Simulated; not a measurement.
# The 2H-WS2 monolayer under a gate

How does the 2H-WS2 monolayer take up charge from its gate?

Main program and level: unnamed code; plane-wave DFT, PBE-D3(BJ), built-in PAW (set soft_1); PAW set soft_1, in the first sound run; inputs show where later runs differ.

## (1) Set-up

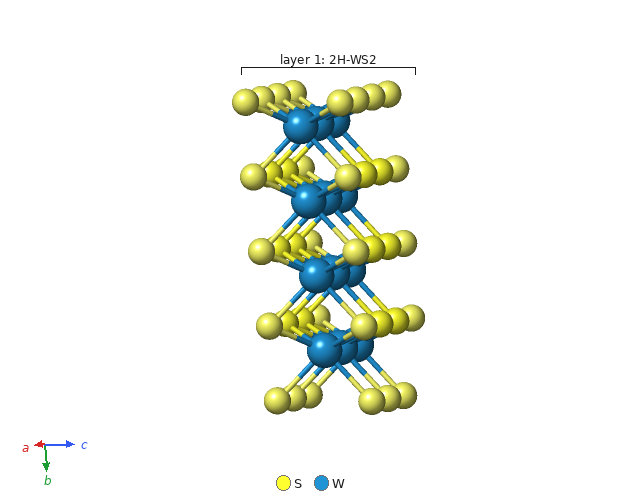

The cell as given, from the side, with the c axis across the page (sulfur yellow, tungsten blue). 2×3×1 cells are drawn. Some periodic images of atoms are drawn too.

The cell holds 3 atoms: 2 S and 1 W. Its edges and angles: a = 3.180 Å, b = 3.180 Å, c = 37.976 Å, α = 90.0°, β = 90.0°, γ = 120.0°. Vacuum lies along c.

Structure file:

```cif
data_structure
_symmetry_space_group_name_H-M 'P 1'
_symmetry_Int_Tables_number 1
_cell_length_a 3.1800
_cell_length_b 3.1800
_cell_length_c 37.9756
_cell_angle_alpha 90.000
_cell_angle_beta 90.000
_cell_angle_gamma 120.000
_cell_volume 332.58
loop_
_atom_site_label
_atom_site_type_symbol
_atom_site_fract_x
_atom_site_fract_y
_atom_site_fract_z
_atom_site_occupancy
S1 S 0.33333 0.66667 0.45424 1
W2 W 0.00000 0.00000 0.50000 1
S3 S 0.33333 0.66667 0.54576 1
```

## (2) Relaxing the slab

The starting cell is a guess, so the in-plane lattice and the atoms are relaxed first, with the slab cut off from its images along the normal.

Contents of input.yaml:

```yaml
crystal:
  lattice:
    - [3.18, 0.0, 0.0]
    - [-1.59, 2.753960784, 0.0]
    - [0.0, 0.0, 37.9756202327]
  atoms:
    - { symbol: S, position: [0.3333333333, 0.6666666667, 0.4542387957] }
    - { symbol: W, position: [0.0, 0.0, 0.5] }
    - { symbol: S, position: [0.3333333333, 0.6666666667, 0.5457612043] }
  periodic: [true, true, false]
kpoints:
  mp_grid: { grid: [12, 12, 1] }
hamiltonian:
  xc: pbe
  dispersion: d3bj
  pseudopotentials: { kind: paw, paw: { folder: soft_1 } }
scf:
  occupations: { method: fermi_dirac, width: 0.05 }
  convergence: { dr2_threshold: 1.0e-09 }
relax:
  f_tol: 0.004
  max_steps: 90
  cell: {}
output:
  write_potential: true
  write_density: true
  volumetric_format: npy
```

On the command line:

```sh
> dft run input.yaml --threads 4 --pin off --max-ram 8192MiB --backend cpu --events-out ev --progress --plain --runs-dir out
```

Numbers of over 12 decimals in the logs are rounded to 6 here.

Log:

```text
Warning: relax.cell: scf.convergence.dr2_threshold = 1e-9 eV is looser than the 1.65205205769e-10 eV advised for a relaxation that steers and ends on the stress (1e-10 eV for each atom of the cell: 3, times the square of relax.cell.stress_2d_tol = 0.05 N/m over 13.5 Å (the atoms' height at the walk's start and 5 Å past either face), 3.710e-2 GPa, over a crystal's default 0.05). What an SCF threshold leaves in a stress goes as its square root, and in the free energy as the threshold itself, and one threshold admits the most on a small cell: [figures from the program's tests cut] Set scf.convergence.dr2_threshold to 1.65205205769e-10 eV or tighter. [rest of the remark cut]
Engine: dft, x86_64-unknown-linux-gnu
Pseudopotentials: kind: paw
Pseudopotential: S, paw, valence charge 6, recommended cutoff 420 eV (normal), soft_1/S.paw
Pseudopotential: W, paw, valence charge 14, recommended cutoff 420 eV (normal), soft_1/W.paw
Functional definition: PBE
  parameter kappa = 0.804
  parameter beta = 0.066725
  exchange = pbe_x(kappa = kappa, mu = beta*pi^2/3)
  correlation = pbe_c(beta = beta)
Crystal: 3 atoms, lattice volume = 332.575 Å³
Basis set: ecut = 420 eV, 6523 PW (Γ), exchange–correlation on 48×48×512 points (8 copies of the dense FFT grid, shifted against one another)
Bands: 17, of which v1, the nominal top of the filled ones, is band 13 counted from 1 (12 counted from 0)
Symmetry: 12 space group operations
Space group: P-6m2 (ITA 187), of the structure as read, at distance tolerance 6.9e-5 Å
k-points: 19 of 144 (time reversal used)
Non-local potential: S, projectors of the file, l = 0: 2, l = 1: 2, l = 2: 1
Non-local potential: W, projectors of the file, l = 0: 3, l = 1: 2, l = 2: 2, l = 3: 1
PAW form: soft (Blöchl's): semilocal exchange-correlation on the pseudo side does not see the compensation charge
PAW one-centre angular grid: S, 110 points (default); XC on 64 Gauss nodes
PAW one-centre angular grid: W, 590 points (default); XC on 64 Gauss nodes
Initial density: superposition of atomic densities (neutral atoms: chi_scale 0, normalization atom)
Initial wavefunctions: pseudopotential atomic-orbital guess
Functional: x = pbe(κ = 0.804, μ = 0.219515), c = pbe(β = 0.066725)
SCF iter   1: F=—  HF=-12193.397414 eV  |F-HF|=—  |Δ(HF+E_count)|=         —  Δρ=1.92e-2  dr2=1.57e0  ethr=3.10e-3  ⟨swp⟩=18.8  Hψ=3683  notcnv=0
preconditioner: auto → Resta (q_TF=auto, 1.784 Å⁻¹)  ε∞=2.1  [insulator: Δε(μ)=1.439 eV  Ē_g=8.381 eV  σ=0.050 eV  W_gap=1.00  n_scr=20 (ndim 8)  ℏωp=8.6 eV  f_vac=0.797  D(μ)=0.00/eV (n_scr^D=0)  ε∞_Penn≈2.1  vacuum switching on, ρ_ref=5.1e-3 e/Å³]
SCF iter   2: F=—  HF=-12193.110567 eV  |F-HF|=—  |Δ(HF+E_count)|=   2.87e-1  Δρ=1.01e-2  dr2=1.11e0  ethr=3.10e-3  ⟨swp⟩=4.5  Hψ=1011  notcnv=0
SCF iter   3: F=—  HF=-12193.019551 eV  |F-HF|=—  |Δ(HF+E_count)|=   9.10e-2  Δρ=7.77e-3  dr2=4.04e-1  ethr=3.10e-3  ⟨swp⟩=3.7  Hψ=702  notcnv=0
SCF iter   4: F=—  HF=-12192.972918 eV  |F-HF|=—  |Δ(HF+E_count)|=   4.66e-2  Δρ=3.89e-3  dr2=8.29e-2  ethr=1.55e-3  ⟨swp⟩=2.1  Hψ=593  notcnv=0
SCF iter   5: F=—  HF=-12192.963084 eV  |F-HF|=—  |Δ(HF+E_count)|=   9.83e-3  Δρ=5.65e-4  dr2=9.13e-4  ethr=3.19e-4  ⟨swp⟩=3.3  Hψ=654  notcnv=0
SCF iter   6: F=—  HF=-12192.963596 eV  |F-HF|=—  |Δ(HF+E_count)|=   5.11e-4  Δρ=2.18e-4  dr2=8.92e-5  ethr=3.51e-6  ⟨swp⟩=3.9  Hψ=784  notcnv=0
SCF iter   7: F=—  HF=-12192.963602 eV  |F-HF|=—  |Δ(HF+E_count)|=   6.41e-6  Δρ=1.63e-4  dr2=8.06e-5  ethr=3.43e-7  ⟨swp⟩=3.2  Hψ=738  notcnv=0
SCF iter   8: F=—  HF=-12192.963575 eV  |F-HF|=—  |Δ(HF+E_count)|=   2.74e-5  Δρ=9.87e-5  dr2=3.03e-5  ethr=3.10e-7  ⟨swp⟩=1.8  Hψ=474  notcnv=0
SCF iter   9: F=—  HF=-12192.963565 eV  |F-HF|=—  |Δ(HF+E_count)|=   9.22e-6  Δρ=1.64e-5  dr2=9.19e-7  ethr=1.17e-7  ⟨swp⟩=2.9  Hψ=650  notcnv=0
SCF iter  10: F=—  HF=-12192.963567 eV  |F-HF|=—  |Δ(HF+E_count)|=   1.74e-6  Δρ=1.17e-5  dr2=4.56e-7  ethr=3.53e-9  ⟨swp⟩=3.2  Hψ=601  notcnv=0
SCF iter  11: F=—  HF=-12192.963567 eV  |F-HF|=—  |Δ(HF+E_count)|=   1.40e-7  Δρ=6.56e-7  dr2=1.84e-9  ethr=1.75e-9  ⟨swp⟩=2.3  Hψ=588  notcnv=0
SCF iter  12: F=-12192.963567 eV  HF=-12192.963567 eV  |F-HF|=1.18e-10  |Δ(HF+E_count)|=   3.56e-9  Δρ=3.41e-7  dr2=5.44e-10  ethr=3.85e-12  ⟨swp⟩=15.1  Hψ=3277  notcnv=0
SCF 1 converged in 12 iterations: F = -12192.963567 eV  dr2 = 5.44e-10
  greatest PAW one-centre occupation: 0.999 electrons in one spin orbital (limit 2), on the W atom at site 1 (counted from 0), in its partial waves of l = 0
relax step   1: F+E_penalty+E_count = -12192.96356704 eV  Δ(F+E_penalty+E_count) = +0.000e0 eV  max|allowed force component| = 2.673e0 eV/Å  Δτ_max = 0.0000 Å  P = -6.282 N/m  Ω = 332.575 Å³  fix = [c, alpha, beta]  reactions: c -0.000 N/m  (12 SCF iters, accepted)
Crystal: 3 atoms, lattice volume = 330.750 Å³
Basis set: ecut = 420 eV, 6451 PW (Γ), exchange–correlation on 48×48×512 points (8 copies of the dense FFT grid, shifted against one another)
Initial density: handed on by an earlier stage of this run
Initial wavefunctions: those handed on with the density
iter 1 solved again at ethr=9.92e-4 eV; its pass at ethr=3.10e-3 eV (dr2=2.58e-1 eV) is discarded
SCF iter   1: F=—  HF=-12193.488581 eV  |F-HF|=—  |Δ(HF+E_count)|=         —  Δρ=6.93e-3  dr2=2.60e-1  ethr=9.92e-4  ⟨swp⟩=1.7  Hψ=3758  notcnv=0
preconditioner: auto → Resta (q_TF=auto, 1.786 Å⁻¹)  ε∞=2.0  [insulator: Δε(μ)=1.634 eV  Ē_g=8.784 eV  σ=0.050 eV  W_gap=1.00  n_scr=20 (ndim 8)  ℏωp=8.7 eV  f_vac=0.815  D(μ)=0.00/eV (n_scr^D=0)  ε∞_Penn≈2.0  vacuum switching on, ρ_ref=5.6e-3 e/Å³]
SCF iter   2: F=—  HF=-12193.465791 eV  |F-HF|=—  |Δ(HF+E_count)|=   2.28e-2  Δρ=4.30e-3  dr2=1.64e-1  ethr=9.92e-4  ⟨swp⟩=4.4  Hψ=795  notcnv=0
SCF iter   3: F=—  HF=-12193.438664 eV  |F-HF|=—  |Δ(HF+E_count)|=   2.71e-2  Δρ=2.10e-3  dr2=1.16e-2  ethr=6.30e-4  ⟨swp⟩=3.8  Hψ=727  notcnv=0
SCF iter   4: F=—  HF=-12193.437262 eV  |F-HF|=—  |Δ(HF+E_count)|=   1.40e-3  Δρ=5.12e-4  dr2=1.24e-3  ethr=4.47e-5  ⟨swp⟩=3.6  Hψ=699  notcnv=0
SCF iter   5: F=—  HF=-12193.437174 eV  |F-HF|=—  |Δ(HF+E_count)|=   8.80e-5  Δρ=1.69e-4  dr2=1.63e-4  ethr=4.77e-6  ⟨swp⟩=3.5  Hψ=661  notcnv=0
SCF iter   6: F=—  HF=-12193.437146 eV  |F-HF|=—  |Δ(HF+E_count)|=   2.86e-5  Δρ=4.71e-5  dr2=1.76e-5  ethr=6.29e-7  ⟨swp⟩=3.2  Hψ=616  notcnv=0
SCF iter   7: F=—  HF=-12193.437107 eV  |F-HF|=—  |Δ(HF+E_count)|=   3.84e-5  Δρ=1.48e-5  dr2=1.21e-6  ethr=6.78e-8  ⟨swp⟩=2.6  Hψ=600  notcnv=0
SCF iter   8: F=—  HF=-12193.437110 eV  |F-HF|=—  |Δ(HF+E_count)|=   2.24e-6  Δρ=4.02e-6  dr2=1.27e-7  ethr=4.66e-9  ⟨swp⟩=3.5  Hψ=766  notcnv=0
SCF iter   9: F=—  HF=-12193.437110 eV  |F-HF|=—  |Δ(HF+E_count)|=   1.85e-8  Δρ=9.41e-7  dr2=6.27e-9  ethr=4.89e-10  ⟨swp⟩=3.2  Hψ=576  notcnv=0
SCF iter  10: F=-12193.437110 eV  HF=-12193.437110 eV  |F-HF|=2.69e-10  |Δ(HF+E_count)|=   1.16e-9  Δρ=2.65e-7  dr2=3.84e-10  ethr=3.85e-12  ⟨swp⟩=14.6  Hψ=2946  notcnv=0
SCF 2 converged in 10 iterations: F = -12193.437110 eV  dr2 = 3.84e-10
relax step   2: F+E_penalty+E_count = -12193.43710961 eV  Δ(F+E_penalty+E_count) = -4.735e-1 eV  max|allowed force component| = 5.981e-1 eV/Å  Δτ_max = 0.1949 Å  P = +0.580 N/m  Ω = 330.750 Å³  energy of the carried Pulay correction = +7.319e-5 eV  fix = [c, alpha, beta]  reactions: c +0.000 N/m  (10 SCF iters, accepted)
Crystal: 3 atoms, lattice volume = 328.371 Å³
Basis set: ecut = 420 eV, 6343 PW (Γ), exchange–correlation on 48×48×512 points (8 copies of the dense FFT grid, shifted against one another)
iter 1 solved again at ethr=2.86e-5 eV; its pass at ethr=3.10e-3 eV (dr2=7.43e-3 eV) is discarded
SCF iter   1: F=—  HF=-12193.456322 eV  |F-HF|=—  |Δ(HF+E_count)|=         —  Δρ=1.38e-3  dr2=6.74e-3  ethr=2.86e-5  ⟨swp⟩=3.3  Hψ=3582  notcnv=0
preconditioner: auto → Resta (q_TF=auto, 1.788 Å⁻¹)  ε∞=2.0  [insulator: Δε(μ)=1.955 eV  Ē_g=8.761 eV  σ=0.050 eV  W_gap=1.00  n_scr=20 (ndim 8)  ℏωp=8.7 eV  f_vac=0.810  D(μ)=0.00/eV (n_scr^D=0)  ε∞_Penn≈2.0  vacuum switching on, ρ_ref=5.6e-3 e/Å³]
SCF iter   2: F=—  HF=-12193.455441 eV  |F-HF|=—  |Δ(HF+E_count)|=   8.81e-4  Δρ=7.04e-4  dr2=3.81e-3  ethr=2.59e-5  ⟨swp⟩=2.6  Hψ=561  notcnv=0
SCF iter   3: F=—  HF=-12193.454917 eV  |F-HF|=—  |Δ(HF+E_count)|=   5.25e-4  Δρ=4.63e-4  dr2=8.53e-4  ethr=1.46e-5  ⟨swp⟩=2.9  Hψ=548  notcnv=0
SCF iter   4: F=—  HF=-12193.454814 eV  |F-HF|=—  |Δ(HF+E_count)|=   1.03e-4  Δρ=2.22e-4  dr2=2.00e-4  ethr=3.28e-6  ⟨swp⟩=2.0  Hψ=451  notcnv=0
SCF iter   5: F=—  HF=-12193.454785 eV  |F-HF|=—  |Δ(HF+E_count)|=   2.88e-5  Δρ=4.15e-5  dr2=4.62e-6  ethr=7.71e-7  ⟨swp⟩=2.9  Hψ=558  notcnv=0
SCF iter   6: F=—  HF=-12193.454755 eV  |F-HF|=—  |Δ(HF+E_count)|=   3.02e-5  Δρ=8.46e-6  dr2=1.95e-7  ethr=1.78e-8  ⟨swp⟩=3.4  Hψ=739  notcnv=0
SCF iter   7: F=—  HF=-12193.454749 eV  |F-HF|=—  |Δ(HF+E_count)|=   5.82e-6  Δρ=1.34e-6  dr2=3.65e-9  ethr=7.51e-10  ⟨swp⟩=3.7  Hψ=729  notcnv=0
SCF iter   8: F=-12193.454749 eV  HF=-12193.454749 eV  |F-HF|=4.46e-10  |Δ(HF+E_count)|=  1.82e-12  Δρ=3.15e-7  dr2=1.71e-10  ethr=3.85e-12  ⟨swp⟩=13.9  Hψ=2977  notcnv=0
SCF 3 converged in 8 iterations: F = -12193.454749 eV  dr2 = 1.71e-10
relax step   3: F+E_penalty+E_count = -12193.45474881 eV  Δ(F+E_penalty+E_count) = -1.764e-2 eV  max|allowed force component| = 1.368e-1 eV/Å  Δτ_max = 0.0400 Å  P = -0.305 N/m  Ω = 328.371 Å³  energy of the carried Pulay correction = +1.692e-4 eV  fix = [c, alpha, beta]  reactions: c -0.000 N/m  (8 SCF iters, accepted)
[...]
relax step   4: F+E_penalty+E_count = -12193.45570411 eV  Δ(F+E_penalty+E_count) = -9.553e-4 eV  max|allowed force component| = 4.616e-3 eV/Å  Δτ_max = 0.0066 Å  P = -0.005 N/m  Ω = 328.283 Å³  energy of the carried Pulay correction = +1.728e-4 eV  fix = [c, alpha, beta]  reactions: c -0.000 N/m  (7 SCF iters, accepted)
[...]
relax step   5: F+E_penalty+E_count = -12193.45570448 eV  Δ(F+E_penalty+E_count) = -3.692e-7 eV  max|allowed force component| = 3.969e-5 eV/Å  Δτ_max = 0.0003 Å  P = -0.000 N/m  Ω = 328.302 Å³  energy of the carried Pulay correction = +1.720e-4 eV  fix = [c, alpha, beta]  reactions: c -0.000 N/m  (5 SCF iters, accepted)
Initial wavefunctions: pseudopotential atomic-orbital guess (no wavefunctions were taken with the density)
iter 1 solved again at ethr=5.50e-7 eV; its pass at ethr=3.10e-3 eV (dr2=1.43e-4 eV) is discarded
SCF iter   1: F=—  HF=-12193.455559 eV  |F-HF|=—  |Δ(HF+E_count)|=         —  Δρ=8.75e-6  dr2=4.90e-8  ethr=5.50e-7  ⟨swp⟩=6.3  Hψ=5372  notcnv=0
eigensolver tolerance schedule: the retry pair's looser diagonalisation over-reported the residual by 2922.24 of it (diagonalisation noise at 1.08 of the residual, at the tolerance the schedule requests for it); recorded, not acted on — ethr = c·dr2/N_el stays at c = 1.0e-1
SCF iter   2: F=—  HF=-12193.455513 eV  |F-HF|=—  |Δ(HF+E_count)|=   4.55e-5  Δρ=4.54e-6  dr2=3.83e-8  ethr=1.88e-10  ⟨swp⟩=5.7  Hψ=1215  notcnv=0
SCF iter   3: F=—  HF=-12193.455513 eV  |F-HF|=—  |Δ(HF+E_count)|=   7.02e-9  Δρ=2.73e-6  dr2=1.62e-8  ethr=1.47e-10  ⟨swp⟩=2.9  Hψ=541  notcnv=0
SCF iter   4: F=-12193.455513 eV  HF=-12193.455513 eV  |F-HF|=1.16e-9  |Δ(HF+E_count)|=   2.01e-9  Δρ=7.60e-7  dr2=3.25e-10  ethr=3.85e-12  ⟨swp⟩=16.4  Hψ=3610  notcnv=0
SCF 6 converged in 4 iterations: F = -12193.455513 eV  dr2 = 3.25e-10
relax step   6: F+E_penalty+E_count = -12193.45551312 eV  Δ(F+E_penalty+E_count) = +1.914e-4 eV  max|allowed force component| = 1.410e-4 eV/Å  Δτ_max = 0.0000 Å  P = +0.003 N/m  Ω = 328.302 Å³  fix = [c, alpha, beta]  reactions: c +0.000 N/m  stress off target by 3.41e-3 N/m on what of the cell is left free  SCF on the basis re-selected at this cell (its energy is not comparable with the rows above)  (4 SCF iters)
basis re-selected at this cell: Δ(F+E_penalty+E_count) = +1.914e-4 eV, ΔP = +0.004 N/m vs the last step (what re-selecting the basis moved, of the pressure what is left beyond the Pulay correction that the steps carried, after the strain that the cell walked since its last selection, with what the two solves' SCF thresholds leave and, on support functions, any second-order correction that the steps lacked; it is no m [...]
WARN: The output density's exchange-correlation potential varies sharply where the density is thin. Do not read a vacuum level from v_tot or v_xc, or from such a field of the output density. On a cell that repeats whose density bears no net charge and no dipole along the vacuum's axis use v_es (v_loc + v_h of the components); under efield.dipole_correction with no amplitude use v_es + v_field, which holds any externa [...]
SCF converged after 4 iterations
Free energy (F): -12193.455513 eV
Harris-Foulkes:  -12193.455513 eV  (|F-HF|=1.16e-9)
Internal energy: -12193.455513 eV  (E = F + TS)
E sigma→0 (E₀):  -12193.455513 eV
Fermi energy:    -4.735589 eV
--- Per-component energies (eV) ---
  E_band       = -622.089219
  E_kinetic    = 634.173875
  E_local      = -58527.871253  (includes V_loc(G=0)·N_el)
  E_nonlocal   = 43.789102
  E_hartree    = 28903.195390
  E_xc         = -445.882740
  E_vxc        = -397.325027  (∫ρ·V_xc dr)
  E_paw        = -9794.688265  (= ΣΔE_a)
  E_vpaw       = -181.247364  (= ΣTr[D̂ρ^β])
  E_aug_tail   = 0.000155  (compensation charges beyond the density's cutoff)
  E_ewald      = 26994.757778
  E_disp       = -0.929556  (pairwise vdW)
  E_smearing   = -0.000000  (= −TS)
  E_closure    = 0.000000  (closes the sum)
  Σ components = -12193.455513   (vs F -12193.455513, Δ=0.00e0)
--- Forces (eV/Å), atoms counted from 1 ---
  atom   1  S      0.00000000     0.00000000    -0.00014101
  atom   2  W      0.00000000    -0.00000000     0.00000000
  atom   3  S     -0.00000000     0.00000000     0.00014101
  max |Σ_I F_I| component: 6.01e-17 eV/Å
--- 2D stress c σ (N/m, compression-positive) ---
        0.003414      -0.000000       0.000000
        0.000000       0.003414       0.000000
        0.000000       0.000000       0.000000
  P = ½ c Tr σ = 0.0034 N/m
--- Band table (eV; the first three rows and the last of 19) ---
  k-point 0: bands = [... 9 lower, -7.8798, -7.2530, -7.2530, -5.8176, -2.7454, -2.7454, -2.6138, -2.6138]
  k-point 1: bands = [... 9 lower, -8.2498, -7.4378, -7.0917, -5.8667, -2.9109, -2.8478, -2.7179, -2.5291]
  k-point 2: bands = [... 9 lower, -8.0676, -7.8678, -7.1092, -6.1090, -3.3424, -2.9408, -2.8361, -2.0356]
  k-point 18: bands = [... 9 lower, -9.5818, -8.9741, -8.1156, -5.6852, -3.7647, -2.3912, -1.6121, -0.0436]
--- Relaxed structure (5 steps of the walk, 5 accepted, 1 SCFs on fresh bases) ---
  F+E_penalty+E_count = -12193.45551312 eV   max|allowed force component| = 1.410e-4 eV/Å   (the final SCF, on the basis selected at the relaxed cell)
  cell:  # Å, volume = 328.3021 Å³
    - [3.159505, 7.584620199528629e-19, 0]
    - [-1.579753, 2.736212, 0]
    - [0, 0, 37.9756202327]
  atoms:
    - { symbol: S, position: [0.333333, 0.666667, 0.458498] }
    - { symbol: W, position: [0, -2.878355989888598e-17, 0.500000] }
    - { symbol: S, position: [0.333333, 0.666667, 0.541502] }
```

Run time: 13 s. Hardware: 4 threads of Intel Xeon Platinum 8488C (Sapphire Rapids), shared host; peak memory 0.67 GiB.

Step by step:

| step | energy less that of the first step (eV) | largest force component (eV/Å) | volume (Å³) |
| --- | --- | --- | --- |
| 1 | 0.0000 | 2.6730 | 332.58 |
| 2 | -0.4735 | 0.5981 | 330.75 |
| 3 | -0.4912 | 0.1368 | 328.37 |
| 4 | -0.4921 | 0.0046 | 328.28 |
| 5 | -0.4921 | 0.0000 | 328.30 |
| 6* | -0.4919 | 0.0001 | 328.30 |

Relaxation steps marked * repeat the geometry before them on a plane-wave basis chosen anew for their cell, so energy and pressure can jump there.

Forces are held to the 12 operations that the run works with; a distortion that breaks them can't arise in this run.

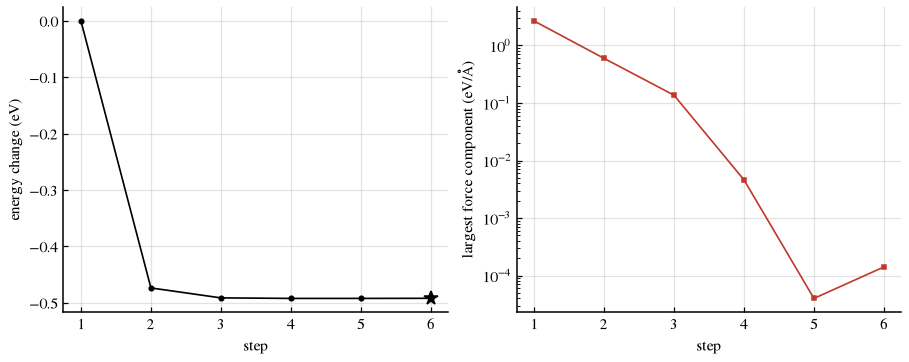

Energy and largest force along the relaxation. Stars mark steps on a basis chosen anew.

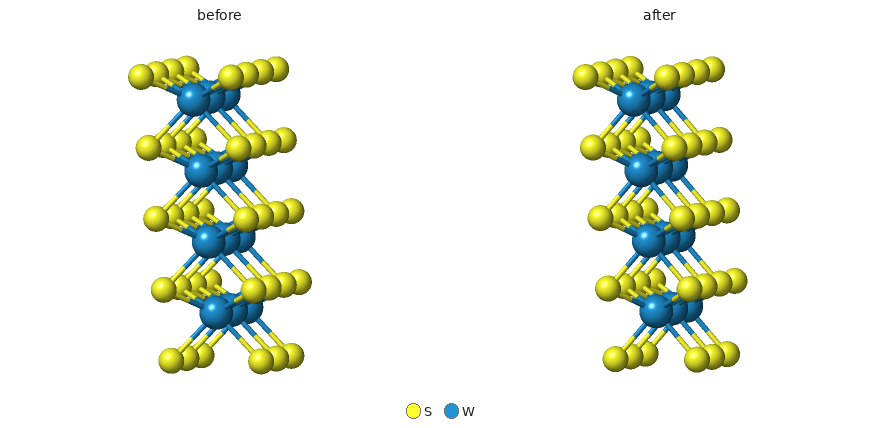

The structure before and after the relaxation, drawn at the same scale.

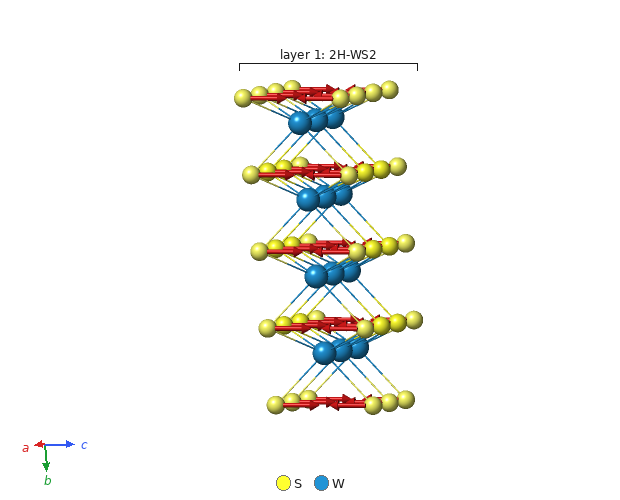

Displacements in the relaxation, exaggerated, measured against the changing cell; the longest in the cell stands for 0.16 Å. 2×3×1 cells are drawn. Some periodic images of atoms are drawn too.

| cell as run | before | after | change |
| --- | --- | --- | --- |
| a (Å) | 3.180 | 3.160 | -0.6 % |
| b (Å) | 3.180 | 3.160 | -0.6 % |

The atoms that moved most (Å, along periodic axes as changes of fractional coordinates times the final cell, across vacuum about the mean position):

| atom | dx | dy | dz | length |
| --- | --- | --- | --- | --- |
| S1 | 0.000 | 0.000 | 0.162 | 0.162 |
| S3 | 0.000 | 0.000 | -0.162 | 0.162 |

Final coordinates:

```cif
data_structure
_symmetry_space_group_name_H-M 'P 1'
_symmetry_Int_Tables_number 1
_cell_length_a 3.1595
_cell_length_b 3.1595
_cell_length_c 37.9756
_cell_angle_alpha 90.000
_cell_angle_beta 90.000
_cell_angle_gamma 120.000
_cell_volume 328.30
loop_
_atom_site_label
_atom_site_type_symbol
_atom_site_fract_x
_atom_site_fract_y
_atom_site_fract_z
_atom_site_occupancy
S1 S 0.33333 0.66667 0.45850 1
W2 W 0.00000 0.00000 0.50000 1
S3 S 0.33333 0.66667 0.54150 1
```

Numbers from this step:

| Item | Value |
| --- | --- |
| gap on the k-mesh | 1.920 eV |

The lattice constant a goes from 3.180 to 3.160 Å.

(Part 1 of 3 ends here.)

[Logs are printed without paths, hosts, clocks, repeated set-up lines and the standing remarks that a program may print on its own settings, such as how far it seeks lower states.]

[Hosts, paths, dates, database ids (printed as entryN), source tags and the programs' standing remarks are cut or masked in the printed files.]

[Maps of the electrostatic potential energy from the program leave out the sawtooth potential of an applied field or a dipole correction, so their vacuum need not be flat; planar profiles and work functions include it.]
